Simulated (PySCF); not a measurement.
# Hg²⁺: changing the method, part 2 of 2

PySCF 2.14.0; each run moves one setting of the base script, with the edits that it forces.

## Step 6: Mn15l (RKS)

Run 4 changes functional: none (Hartree–Fock) → mn15l; SCF type: RHF → RKS; step after the SCF: mp2 → analyze.

input.py

```python
from pyscf import gto, dft

mol = gto.M(
    atom='Hg 0 0 0',
    basis='sapporo-dkh3-dzp-2012',
    charge=2,
    spin=0,
    verbose=4,
)
mf = dft.RKS(mol, xc='mn15l')
mf = mf.sfx2c1e()
mf.kernel()
mf.analyze()
print('orbital energies (hartree):', mf.mo_energy[..., max(0, mol.nelec[1]-3):mol.nelec[0]+3].round(4))
```

Run with:

```
$ python input.py
```

What it wrote:

```text
[... 35 set-up lines left out, the same as in an earlier log ...]
XC functionals = mn15l
    H. S. Yu, X. He, and D. G. Truhlar.,  J. Chem. Theory Comput. 12, 1280-1293 (2016)
    H. S. Yu, X. He, and D. G. Truhlar.,  J. Chem. Theory Comput. 12, 1280-1293 (2016)
[... 16 set-up lines left out, the same as in an earlier log ...]
init E= -19638.5195091375
  HOMO = -0.362227594500124  LUMO = -0.240328778647198  gap/eV = 3.31704
cycle= 1 E= -19637.5333855556  delta_E= 0.986  |g|= 0.707  |ddm|= 2.75
  HOMO = -1.17701541679515  LUMO = -0.862321607927359  gap/eV = 8.56325
cycle= 2 E= -19637.5351624769  delta_E= -0.00178  |g|= 0.854  |ddm|= 0.699
  HOMO = -1.08285365189877  LUMO = -0.819152423900433  gap/eV = 7.17568
cycle= 3 E= -19637.5818771556  delta_E= -0.0467  |g|= 0.0477  |ddm|= 0.349
  HOMO = -1.06340504468063  LUMO = -0.807282404779333  gap/eV = 6.96945
cycle= 4 E= -19637.5821231989  delta_E= -0.000246  |g|= 0.0139  |ddm|= 0.0341
  HOMO = -1.06646458358111  LUMO = -0.808732300309644  gap/eV = 7.01325
cycle= 5 E= -19637.5821443863  delta_E= -2.12e-05  |g|= 0.000237  |ddm|= 0.00754
  HOMO = -1.06646134360258  LUMO = -0.808731146926044  gap/eV = 7.01320
cycle= 6 E= -19637.5821443885  delta_E= -2.21e-09  |g|= 1.34e-06  |ddm|= 8e-05
  HOMO = -1.06646120232453  LUMO = -0.808730911511345  gap/eV = 7.01320
cycle= 7 E= -19637.5821443885  delta_E= 3.64e-12  |g|= 3.85e-08  |ddm|= 7.56e-07
  HOMO = -1.0664611945253  LUMO = -0.808730903391024  gap/eV = 7.01320
Extra cycle  E= -19637.5821443885  delta_E= 3.64e-12  |g|= 3.03e-08  |ddm|= 3.04e-08
converged SCF energy = -19637.5821443885
**** SCF Summaries ****
Total Energy =                      -19637.582144388521556
Nuclear Repulsion Energy =               0.000000000000000
One-electron Energy =               -26830.913349177877535
Two-electron Energy =                 7193.331204789357798
Two-electron Coulomb Energy =         7582.547246255233404
DFT Exchange-Correlation Energy =     -389.216041465876060
HOMO-LUMO gap [eV] =                     7.013198441101817
**** MO energy ****
MO #1   energy= -3059.48169918379  occ= 2
MO #2   energy= -541.943379518861  occ= 2
MO #3   energy= -469.557424926436  occ= 2
MO #4   energy= -469.55742492642   occ= 2
MO #5   energy= -469.557424926393  occ= 2
MO #6   energy= -129.115249655263  occ= 2
MO #7   energy= -108.256247356923  occ= 2
MO #8   energy= -108.256247356791  occ= 2
MO #9   energy= -108.25624735662   occ= 2
MO #10  energy= -85.2239537276201  occ= 2
MO #11  energy= -85.2239537275926  occ= 2
MO #12  energy= -85.2239537275912  occ= 2
MO #13  energy= -85.2239537275822  occ= 2
MO #14  energy= -85.2239537275507  occ= 2
MO #15  energy= -28.9438783974666  occ= 2
MO #16  energy= -22.0640550705859  occ= 2
MO #17  energy= -22.0640550703766  occ= 2
MO #18  energy= -22.064055070304   occ= 2
MO #19  energy= -13.6160193143815  occ= 2
MO #20  energy= -13.6160193141058  occ= 2
MO #21  energy= -13.616019314099   occ= 2
MO #22  energy= -13.6160193140926  occ= 2
MO #23  energy= -13.616019313883   occ= 2
MO #24  energy= -5.19177758253503  occ= 2
MO #25  energy= -4.24875973600695  occ= 2
MO #26  energy= -4.24875973592965  occ= 2
MO #27  energy= -4.24875973591411  occ= 2
MO #28  energy= -4.24875973590994  occ= 2
MO #29  energy= -4.24875973590302  occ= 2
MO #30  energy= -4.24875973589283  occ= 2
MO #31  energy= -4.24875973578182  occ= 2
MO #32  energy= -3.27449548693652  occ= 2
MO #33  energy= -3.27449548686881  occ= 2
MO #34  energy= -3.27449548685031  occ= 2
MO #35  energy= -1.06646119455953  occ= 2
MO #36  energy= -1.06646119454569  occ= 2
MO #37  energy= -1.06646119454065  occ= 2
MO #38  energy= -1.06646119453006  occ= 2
MO #39  energy= -1.0664611945253   occ= 2
MO #40  energy= -0.808730903391024 occ= 0
MO #41  energy= -0.400646198116571 occ= 0
MO #42  energy= -0.400646198107113 occ= 0
MO #43  energy= -0.400646198102066 occ= 0
MO #44  energy= -0.234347483178793 occ= 0
MO #45  energy= 0.296789954191616  occ= 0
MO #46  energy= 0.296789954230105  occ= 0
MO #47  energy= 0.296789954253658  occ= 0
MO #48  energy= 0.296789954270216  occ= 0
MO #49  energy= 0.29678995427933   occ= 0
MO #50  energy= 0.922809773227794  occ= 0
MO #51  energy= 0.922809773308627  occ= 0
MO #52  energy= 0.922809773322405  occ= 0
MO #53  energy= 0.922809773331133  occ= 0
MO #54  energy= 0.92280977333958   occ= 0
MO #55  energy= 0.92280977336581   occ= 0
MO #56  energy= 0.922809773475102  occ= 0
MO #57  energy= 1.91503841478884   occ= 0
MO #58  energy= 2.90180705433462   occ= 0
MO #59  energy= 2.90180705435241   occ= 0
MO #60  energy= 2.90180705437968   occ= 0
MO #61  energy= 4.53617780526912   occ= 0
MO #62  energy= 4.53617780530585   occ= 0
MO #63  energy= 4.53617780534115   occ= 0
MO #64  energy= 4.53617780535755   occ= 0
MO #65  energy= 4.5361778054215    occ= 0
 ** Mulliken pop on meta-lowdin orthogonal AOs  **
 ** Mulliken pop  **
pop of  0 Hg 1s           2.00000
pop of  0 Hg 2s           2.00000
pop of  0 Hg 3s           1.99999
pop of  0 Hg 4s           1.99995
pop of  0 Hg 5s           1.99981
pop of  0 Hg 6s           0.00013
pop of  0 Hg 7s           0.00008
pop of  0 Hg 8s           0.00004
pop of  0 Hg 2px          2.00000
pop of  0 Hg 2py          2.00000
pop of  0 Hg 2pz          2.00000
pop of  0 Hg 3px          1.99999
pop of  0 Hg 3py          1.99999
pop of  0 Hg 3pz          1.99999
pop of  0 Hg 4px          1.99989
pop of  0 Hg 4py          1.99989
pop of  0 Hg 4pz          1.99989
pop of  0 Hg 5px          1.99984
pop of  0 Hg 5py          1.99984
pop of  0 Hg 5pz          1.99984
pop of  0 Hg 6px          0.00009
pop of  0 Hg 6py          0.00009
pop of  0 Hg 6pz          0.00009
pop of  0 Hg 7px          0.00020
pop of  0 Hg 7py          0.00020
pop of  0 Hg 7pz          0.00020
pop of  0 Hg 3dxy         2.00000
pop of  0 Hg 3dyz         2.00000
pop of  0 Hg 3dz^2        2.00000
pop of  0 Hg 3dxz         2.00000
pop of  0 Hg 3dx2-y2      2.00000
pop of  0 Hg 4dxy         1.99993
pop of  0 Hg 4dyz         1.99993
pop of  0 Hg 4dz^2        1.99993
pop of  0 Hg 4dxz         1.99993
pop of  0 Hg 4dx2-y2      1.99993
pop of  0 Hg 5dxy         1.99839
pop of  0 Hg 5dyz         1.99839
pop of  0 Hg 5dz^2        1.99839
pop of  0 Hg 5dxz         1.99839
pop of  0 Hg 5dx2-y2      1.99839
pop of  0 Hg 6dxy         0.00162
pop of  0 Hg 6dyz         0.00162
pop of  0 Hg 6dz^2        0.00162
pop of  0 Hg 6dxz         0.00162
pop of  0 Hg 6dx2-y2      0.00162
pop of  0 Hg 7dxy         0.00006
pop of  0 Hg 7dyz         0.00006
pop of  0 Hg 7dz^2        0.00006
pop of  0 Hg 7dxz         0.00006
pop of  0 Hg 7dx2-y2      0.00006
pop of  0 Hg 4f-3         1.99981
pop of  0 Hg 4f-2         1.99981
pop of  0 Hg 4f-1         1.99981
pop of  0 Hg 4f+0         1.99981
pop of  0 Hg 4f+1         1.99981
pop of  0 Hg 4f+2         1.99981
pop of  0 Hg 4f+3         1.99981
pop of  0 Hg 5f-3         0.00019
pop of  0 Hg 5f-2         0.00019
pop of  0 Hg 5f-1         0.00019
pop of  0 Hg 5f+0         0.00019
pop of  0 Hg 5f+1         0.00019
pop of  0 Hg 5f+2         0.00019
pop of  0 Hg 5f+3         0.00019
 ** Mulliken atomic charges  **
charge of    0Hg =      2.00000
Dipole moment(X, Y, Z, Debye):  0.00000,  0.00000,  0.00000
orbital energies (hartree): [-1.0665 -1.0665 -1.0665 -0.8087 -0.4006 -0.4006]
```

It took 10 s on 1 thread, shared host.

Result: E(SCF) = -19637.582144 Eh, 7 cycles.

## Step 7: Comparison

The summary covers parts 1 to 2.

```
           run  E(SCF) (hartree)  from base (eV)  cycles  gap (eV)                            after the SCF
          base     -19620.603231               0       7     18.39  MP2 correlation -13.484 eV, core frozen
stability test     -19620.603231          0.0000       7     18.39                                   stable
          ROHF     -19620.603231          0.0000       7       n/a  MP2 correlation -13.484 eV, core frozen
  b3lyp5 (RKS)     -19626.375820  not comparable       6      7.91                                      n/a
   mn15l (RKS)     -19637.582144  not comparable       7      7.02                                      n/a
```

Wall time on 1 thread, shared host, start-up included: base 8 s; stability test 9 s; ROHF 8.5 s; b3lyp5 (RKS) 9.3 s; mn15l (RKS) 10 s.

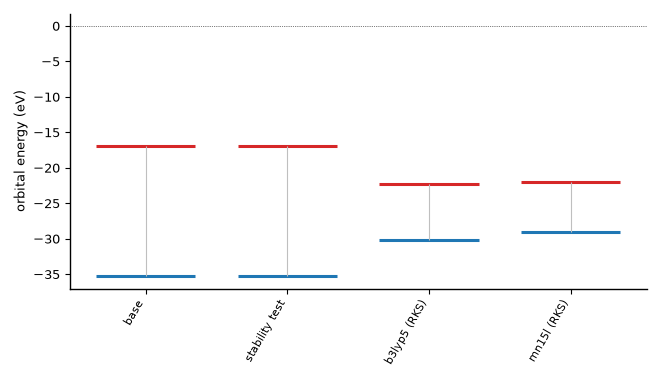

Highest filled (blue) and lowest empty (red) level of each run.

No change of the SCF energy comes from ROHF. The gap between the frontier levels is 7.0 eV with mn15l (0 % exact exchange) and 7.9 eV with b3lyp5 (20 %): exact exchange opens it. Total energies of different functionals can't be compared with each other; differences within one functional can.
